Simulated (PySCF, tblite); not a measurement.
# C₃H₄: protonation, NMR shifts

Aim: compute the protonation, NMR shifts of C₃H₄ (`C#CC`).

Computed with tblite 0.8.0 and PySCF 2.14.0 and routines of our own; the level stands in each step. Atoms count from 0.

## 1. The starting structure

7 atoms, charge 0, multiplicity 1; geometry from: start built from the parent or by distance geometry.

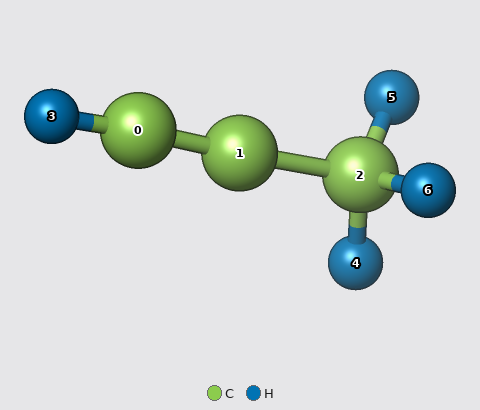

The starting geometry (carbon green, hydrogen blue).

## 2. Optimising the geometry with GFN2-xTB

The job: settings as JSON, then the geometry in Å.

```
{"job": {"kind": "relax", "xc": "GFN2-xTB", "basis": "xTB"}, "charge": 0, "multiplicity": 1}
C      1.710800    -0.094000    -0.037700
C      0.481500    -0.030100     0.054000
C     -0.959700     0.015900     0.213300
H      2.750700    -0.101200    -0.147400
H     -1.379600     0.418700    -0.726200
H     -1.383500    -0.963500     0.480500
H     -1.213500     0.764100     1.008900
```

Launch:

```bash
$ OMP_NUM_THREADS=1 python redox_run.py task.json out
```

This one command runs all jobs of the session in turn.

What it wrote:

```text
step      E/eV     max force
  0    -227.99127    3.973
  1    -227.67459   11.421
  2    -228.08449    0.754
  3    -228.09632    0.396
  4    -228.10687    0.247
  5    -228.10784    0.119
  6    -228.10925    0.119
  7    -228.10958    0.099
  8    -228.10975    0.043
  9    -228.10986    0.049
 10    -228.11004    0.084
 11    -228.11019    0.075
 12    -228.11030    0.035
 13    -228.11036    0.029
 14    -228.11043    0.056
 15    -228.11051    0.061
 16    -228.11055    0.033
 17    -228.11057    0.014
 18    -228.11058    0.019
 19    -228.11059    0.030
 20    -228.11060    0.028
 21    -228.11061    0.012
 22    -228.11061    0.002
```

Step by step: (the energy doesn't fall at every step)

```
step  energy from step 0 (eV)  largest force (eV/Å)
   0                   0.0000                3.9732
   1                   0.3167               11.4207
   2                  -0.0932                0.7544
   3                  -0.1051                0.3956
   4                  -0.1156                0.2470
   5                  -0.1166                0.1189
   6                  -0.1180                0.1191
   7                  -0.1183                0.0989
   8                  -0.1185                0.0426
   9                  -0.1186                0.0486
  10                  -0.1188                0.0844
  11                  -0.1189                0.0751
  12                  -0.1190                0.0354
  13                  -0.1191                0.0289
  14                  -0.1192                0.0558
  15                  -0.1192                0.0613
  16                  -0.1193                0.0333
  17                  -0.1193                0.0142
  18                  -0.1193                0.0190
  19                  -0.1193                0.0300
  20                  -0.1193                0.0283
  21                  -0.1193                0.0120
  22                  -0.1193                0.0020
```

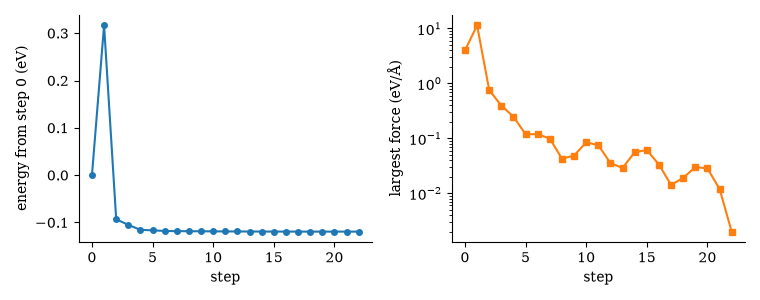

Energy and largest force along the relaxation.

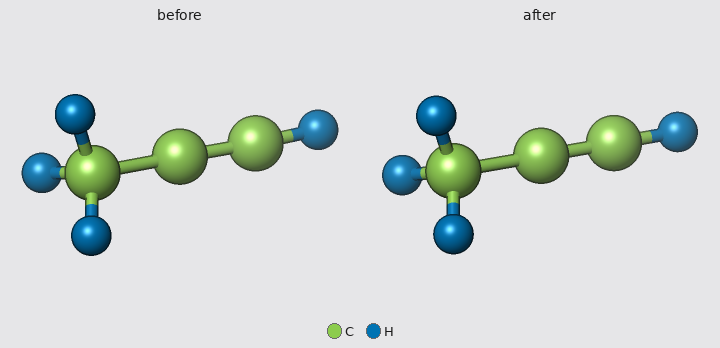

Before and after, at one scale.

Close pairs (by a distance rule), those that changed most:

```
 bond  before (Å)  after (Å)  change (Å)
C0–C1       1.234      1.196      -0.038
C2–H6       1.121      1.090      -0.031
C2–H4       1.105      1.090      -0.015
C2–H5       1.100      1.090      -0.010
C1–C2       1.451      1.446      -0.005
C0–H3       1.046      1.049      +0.003
```

The end geometry stands in the next job.

## 3. Vibrational analysis with GFN2-xTB

The job: settings as JSON, then the geometry in Å.

```
{"job": {"kind": "ir", "xc": "GFN2-xTB", "basis": "xTB"}, "charge": 0, "multiplicity": 1}
C      1.681344    -0.078284    -0.041858
C      0.492104    -0.021795     0.073265
C     -0.945125     0.046239     0.212364
H      2.723862    -0.127620    -0.142798
H     -1.393593     0.387501    -0.720417
H     -1.342478    -0.938655     0.456826
H     -1.209446     0.742422     1.008055
```

What it wrote:

```text
mode    cm-1     km/mol
  1     296.6      0.08
  2     296.6      0.08
  3     645.2     23.55
  4     645.2     23.56
  5     997.2      8.00
  6    1033.5      6.17
  7    1033.5      6.15
  8    1388.0      3.38
  9    1455.7      5.39
 10    1455.8      5.42
 11    2305.0     25.25
 12    3004.5     25.49
 13    3004.6     25.44
 14    3011.6     21.56
 15    3402.1      2.89
ZPE 143.403  H(298)-E 156.585  G(298)-E 82.254 kJ/mol  S 249.31 J/(mol K)
```

The strongest bands and the atoms that carry them (share of the mass-weighted mode):

```
cm⁻¹  km/mol                      atoms
 645    23.6           H3 84 %, C0 12 %
 645    23.6           H3 84 %, C0 12 %
 997     8.0  C2 45 %, C0 26 %, C1 10 %
1034     6.2  H4 34 %, H5 30 %, C2 19 %
2305    25.2           C1 59 %, C0 31 %
3004    25.5  H4 61 %, H5 19 %, H6 12 %
3005    25.4           H6 49 %, H5 42 %
3012    21.6  H5 33 %, H4 33 %, H6 32 %
```

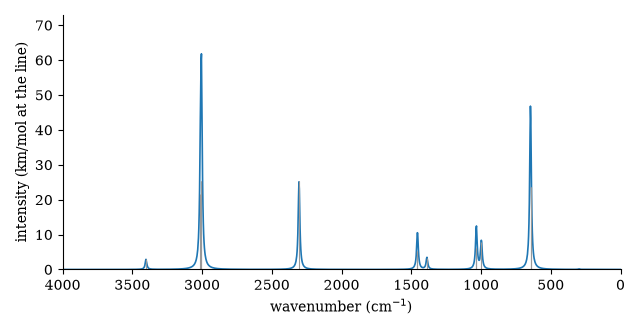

The infrared spectrum from these modes, unscaled. Lines are broadened to a width of 14 cm⁻¹ (Lorentzian).

## 4. Geometry optimisation at PBE0-D3(BJ)/def2-SVP

Settings changed since step 3:

```diff
@@ -1,2 +1,2 @@
-{"job": {"kind": "ir", "xc": "GFN2-xTB", "basis": "xTB"}, "charge": 0, "multiplicity": 1}
+{"job": {"xc": "PBE0", "basis": "def2-SVP", "d3": "d3bj", "grid": 1, "kind": "geom"}, "charge": 0, "multiplicity": 1}
 C      1.681344    -0.078284    -0.041858
```

What it wrote:

```text
step   0  E = -116.42048525  max force = 0.023633
step   1  E = -116.42184416  max force = 0.003456
step   2  E = -116.42185318  max force = 0.000057
optimisation converged
```

Run time: 3.7 s. Hardware: 1 thread of Intel Xeon Platinum 8259CL at 2.50GHz, shared host.

Relaxation path:

```
step  energy from step 0 (eV)  largest force component (eV/Å)
   0                   0.0000                          1.2153
   1                  -0.0370                          0.1777
   2                  -0.0372                          0.0029
```

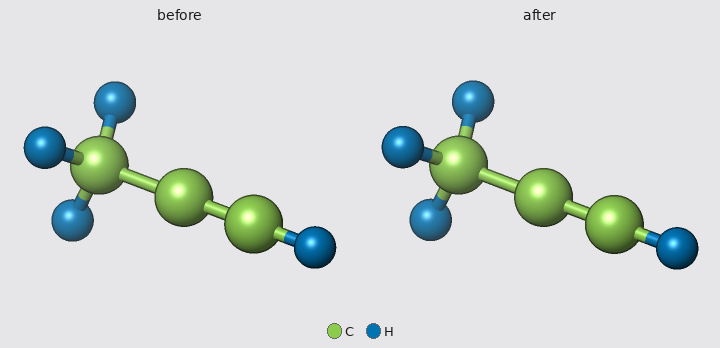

The geometry before (left) and after (right).

Close pairs (by a distance rule), those that changed most:

```
 bond  before (Å)  after (Å)  change (Å)
C0–H3       1.049      1.074      +0.026
C0–C1       1.196      1.211      +0.015
C2–H6       1.090      1.101      +0.011
C2–H5       1.090      1.101      +0.011
C2–H4       1.090      1.101      +0.011
C1–C2       1.446      1.453      +0.008
```

The end geometry stands in the next job.

```
                         at the end point                value
  point group (found at 0.08 Å tolerance)                  C3v
rotational constants (GHz, main isotopes)  158.3, 8.542, 8.542
                        dipole moment (D)                 0.79
```

## 5. Harmonic vibrations (C₃H₄): PBE0-D3(BJ)/def2-SVP

The job: settings as JSON, then the geometry in Å.

```
{"job": {"xc": "PBE0", "basis": "def2-SVP", "d3": "d3bj", "grid": 2, "kind": "hessian"}, "charge": 0, "multiplicity": 1}
C      1.702203    -0.080405    -0.043925
C      0.498476    -0.022530     0.072616
C     -0.946302     0.046852     0.212493
H      2.770066    -0.131408    -0.147240
H     -1.417693     0.392207    -0.720733
H     -1.367507    -0.940339     0.458361
H     -1.232760     0.745302     1.014068
```

What it wrote:

```text
coarse grid: 5744 points
cycle   1  E = -116.3789571252  dE =  1.839e-01  |g| = 2.925e-01  |ddm| = 2.728e+00
cycle   2  E = -116.3867275751  dE = -7.770e-03  |g| = 2.384e-01  |ddm| = 6.034e-01
cycle   3  E = -116.4024296000  dE = -1.570e-02  |g| = 4.861e-02  |ddm| = 2.612e-01
cycle   4  E = -116.4027345649  dE = -3.050e-04  |g| = 3.566e-02  |ddm| = 6.589e-02
cycle   5  E = -116.4030604984  dE = -3.259e-04  |g| = 1.753e-03  |ddm| = 2.751e-02
cycle   6  E = -116.4030613362  dE = -8.378e-07  |g| = 1.418e-04  |ddm| = 3.243e-03
final grid: 55112 points
cycle   7  E = -116.4218582595  dE = -1.118e-05  |g| = 4.349e-03  |ddm| = 1.361e-02
cycle   8  E = -116.4218584398  dE = -1.803e-07  |g| = 4.362e-03  |ddm| = 7.999e-03
cycle   9  E = -116.4218632443  dE = -4.804e-06  |g| = 1.112e-03  |ddm| = 4.160e-03
cycle  10  E = -116.4218635644  dE = -3.201e-07  |g| = 1.001e-04  |ddm| = 9.250e-04
cycle  11  E = -116.4218635666  dE = -2.181e-09  |g| = 4.077e-05  |ddm| = 1.157e-04
cycle  12  E = -116.4218635670  dE = -4.364e-10  |g| = 2.040e-06  |ddm| = 3.994e-05
cycle  13  E = -116.4218635670  dE = -7.105e-13  |g| = 2.216e-07  |ddm| = 2.223e-06
converged SCF energy = -116.4218635670

mode    cm-1
  1     356.2
  2     356.2
  3     695.7
  4     695.7
  5     973.0
  6    1032.5
  7    1032.5
  8    1386.8
  9    1443.9
 10    1443.9
 11    2255.6
 12    3054.6
 13    3148.7
 14    3148.8
 15    3491.6
ZPE 146.637  H(298)-E 159.346  G(298)-E 85.852 kJ/mol  S 246.50 J/(mol K)
```

Wall time 29 s (1 thread of Intel Xeon Platinum 8259CL at 2.50GHz, shared host); peak memory 0.89 GiB.

Zero-point energy 146.64 kJ/mol (xTB gave 143.40).

## 6. Single point (C3H4): wB97X-D3(BJ)/def2-TZVP

Geometry: PBE0-D3(BJ)/def2-SVP.

Settings changed since step 5:

```diff
@@ -1,2 +1,2 @@
-{"job": {"xc": "PBE0", "basis": "def2-SVP", "d3": "d3bj", "grid": 2, "kind": "hessian"}, "charge": 0, "multiplicity": 1}
+{"job": {"kind": "sp", "xc": "wB97X", "basis": "def2-TZVP", "d3": "d3bj", "grid": 2}, "charge": 0, "multiplicity": 1}
 C      1.702203    -0.080405    -0.043925
```

What it wrote:

```text
coarse grid: 5744 points
cycle   1  E = -116.7441574207  dE =  2.673e-01  |g| = 2.520e-01  |ddm| = 2.133e+00
cycle   2  E = -116.7574441345  dE = -1.329e-02  |g| = 1.424e-01  |ddm| = 4.550e-01
cycle   3  E = -116.7617922873  dE = -4.348e-03  |g| = 4.875e-02  |ddm| = 1.526e-01
cycle   4  E = -116.7622643194  dE = -4.720e-04  |g| = 2.336e-02  |ddm| = 4.968e-02
cycle   5  E = -116.7623936554  dE = -1.293e-04  |g| = 2.490e-03  |ddm| = 2.498e-02
cycle   6  E = -116.7623954433  dE = -1.788e-06  |g| = 7.338e-04  |ddm| = 7.490e-03
final grid: 55112 points
cycle   7  E = -116.7535128924  dE = -2.025e-05  |g| = 1.440e-03  |ddm| = 6.583e-02
cycle   8  E = -116.7535132601  dE = -3.677e-07  |g| = 7.184e-04  |ddm| = 3.677e-03
cycle   9  E = -116.7535133595  dE = -9.936e-08  |g| = 2.802e-04  |ddm| = 8.971e-04
cycle  10  E = -116.7535133745  dE = -1.501e-08  |g| = 1.430e-04  |ddm| = 2.611e-04
cycle  11  E = -116.7535133792  dE = -4.734e-09  |g| = 1.251e-05  |ddm| = 9.795e-05
converged SCF energy = -116.7535133792
```

Wall time 2.5 s (1 thread of Intel Xeon Platinum 8259CL at 2.50GHz, shared host); peak memory 0.47 GiB.

## 7. Optimising the geometry with GFN2-xTB

This step treats C3H5+, `C=[C+]C`.

The job: settings as JSON, then the geometry in Å.

```
{"job": {"kind": "relax", "xc": "GFN2-xTB", "basis": "xTB"}, "charge": 1, "multiplicity": 1}
C      1.718400    -0.086500    -0.049200
C      0.487700    -0.013900     0.049600
C     -0.928900     0.039200     0.215700
H      2.767600    -0.116800    -0.167800
H     -1.420900     0.388400    -0.709400
H     -1.378500    -0.942100     0.449600
H     -1.232300     0.751100     1.003100
H      1.782700     0.888700     0.405000
```

What it wrote:

```text
step      E/eV     max force
  0    -228.36409    2.278
  1    -228.47602    2.210
  2    -228.62750    2.014
  3    -228.75474    1.734
  4    -228.90401    1.445
  5    -228.97082    0.752
  6    -229.02131    0.809
  7    -229.05183    0.740
  8    -229.08505    0.547
  9    -229.10583    0.530
 10    -229.12560    0.462
 11    -229.14628    0.564
 12    -229.16421    0.510
 13    -229.17778    0.384
 14    -229.18841    0.384
 15    -229.19712    0.347
 16    -229.20424    0.294
 17    -229.20916    0.253
 18    -229.21357    0.226
 19    -229.21898    0.251
 20    -229.22480    0.273
 21    -229.22884    0.169
 22    -229.23176    0.161
 23    -229.23337    0.131
 24    -229.23454    0.097
 25    -229.23565    0.096
 26    -229.23623    0.057
 27    -229.23640    0.021
 28    -229.23642    0.009
```

Relaxation path:

```
step  energy from step 0 (eV)  largest force (eV/Å)
   0                   0.0000                2.2778
   1                  -0.1119                2.2096
   2                  -0.2634                2.0138
   3                  -0.3906                1.7336
   4                  -0.5399                1.4450
   5                  -0.6067                0.7518
   6                  -0.6572                0.8086
   7                  -0.6877                0.7400
   8                  -0.7210                0.5467
   9                  -0.7417                0.5302
  10                  -0.7615                0.4616
  11                  -0.7822                0.5643
  12                  -0.8001                0.5098
  13                  -0.8137                0.3842
  14                  -0.8243                0.3842
  15                  -0.8330                0.3472
  16                  -0.8401                0.2937
  17                  -0.8451                0.2530
  18                  -0.8495                0.2260
  19                  -0.8549                0.2508
  20                  -0.8607                0.2731
  21                  -0.8647                0.1691
  22                  -0.8677                0.1614
  23                  -0.8693                0.1315
  24                  -0.8705                0.0974
  25                  -0.8716                0.0964
  26                  -0.8721                0.0574
  27                  -0.8723                0.0207
  28                  -0.8723                0.0095
```

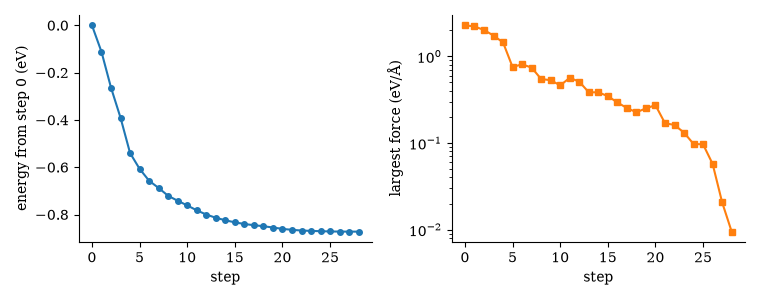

Energy and largest force along the relaxation.

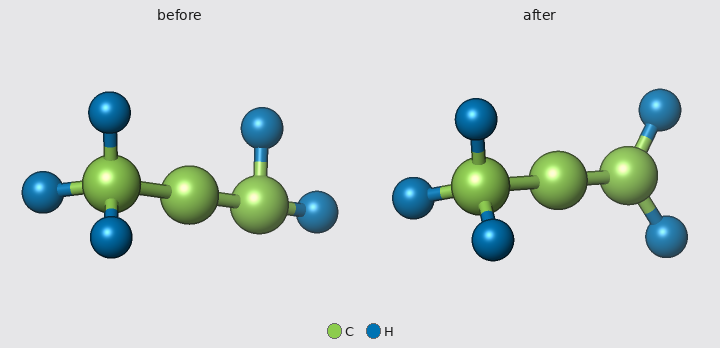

The geometry before (left) and after (right).

Distances of close pairs at the start and the end, largest changes first:

```
 bond  before (Å)  after (Å)  change (Å)
C1–C2       1.427      1.384      -0.043
C0–H3       1.056      1.087      +0.031
C0–C1       1.237      1.256      +0.019
C2–H4       1.104      1.092      -0.012
C0–H7       1.078      1.087      +0.009
C2–H5       1.104      1.099      -0.005
C2–H6       1.104      1.102      -0.002
```

The next job starts from the end point, and lists it.

## 8. Harmonic vibrations with GFN2-xTB

The job: settings as JSON, then the geometry in Å.

```
{"job": {"kind": "ir", "xc": "GFN2-xTB", "basis": "xTB"}, "charge": 1, "multiplicity": 1}
C      1.684878     0.253859     0.104710
C      0.434408     0.136263     0.127418
C     -0.943158     0.003431     0.149601
H      2.365843    -0.485745    -0.309543
H     -1.420788     0.297027    -0.787752
H     -1.224625    -1.017713     0.442650
H     -1.340270     0.618845     0.972461
H      2.239519     1.102242     0.496916
```

What it wrote:

```text
mode    cm-1     km/mol
  1      19.7     29.90
  2     315.2     41.77
  3     347.5     11.44
  4     604.4     16.17
  5     802.4    160.17
  6     859.1     77.86
  7     968.8     38.01
  8    1024.6    113.09
  9    1139.5    233.60
 10    1229.7    156.98
 11    1275.2     49.17
 12    1354.8     53.72
 13    2025.7    570.92
 14    2868.8     78.75
 15    2920.9    114.31
 16    2953.5    175.31
 17    2989.7    180.25
 18    2999.4    104.82
ZPE 159.696  H(298)-E 175.117  G(298)-E 92.114 kJ/mol  S 278.39 J/(mol K)
```

The strongest bands and the atoms that carry them (share of the mass-weighted mode):

```
cm⁻¹  km/mol                               atoms
 802   160.2           H7 38 %, H3 36 %, C0 22 %
1025   113.1  C2 29 %, H4 22 %, H3 17 %, H7 17 %
1140   233.6           H7 27 %, H3 27 %, C0 20 %
1230   157.0           H5 44 %, H6 36 %, C2 12 %
2026   570.9                    C1 65 %, C0 28 %
2921   114.3                    H5 74 %, H6 20 %
2954   175.3                    H3 52 %, H7 39 %
2990   180.2           H4 56 %, H7 21 %, H3 15 %
```

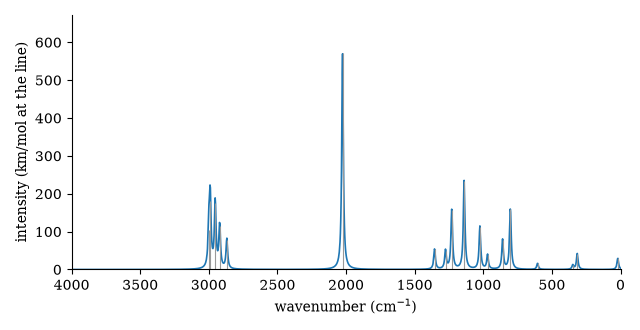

The infrared spectrum from these modes, unscaled. Lines are broadened to a width of 14 cm⁻¹ (Lorentzian).

[end of part 1 of 3]
